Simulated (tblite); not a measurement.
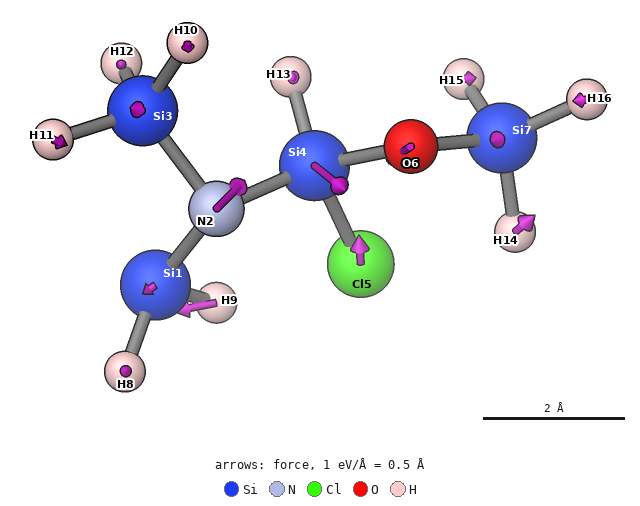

Starting geometry of Si4NH9OCl (multiplicity 2) with the computed forces as purple arrows. Style: ball-and-stick. Shown at a tilt.

All numbers below come from GFN2-xTB geometry optimisation, gas phase in tblite 0.8.0. 

Question: What follows when this structure is relaxed?

Answer: It isn't relaxed: the largest force vector, on O6, is 3.07 eV/Å. The final displacements follow the starting forces only in part (cosine between the two patterns 0.32). The largest move after the best rigid fit is that of H16, 2.81 Å. Largest moves by element: H 2.81 Å, O 1.63 Å, Si 1.28 Å, Cl 1.10 Å, N 1.03 Å. Among the contacts that change: Cl5–Si7 2.989 → 4.077 Å, Si4–Si7 2.707 → 3.112 Å, Si1–Cl5 3.183 → 3.335 Å, Si4–O6 1.725 → 1.613 Å. Bond angles that change, for instance: Si4–O6–Si7 103.0° → 147.8°, Si1–N2–Si4 105.2° → 123.9°, Si3–N2–Si4 106.4° → 121.0°. Among other motions, groups turn about O6–Si7 by about 145°, Si4–O6 by about 120°. Over 194 geometry steps the energy falls by 223.0 kJ/mol. Cost: 1.8 s on 1 thread of Arm Neoverse V2 (shared host).
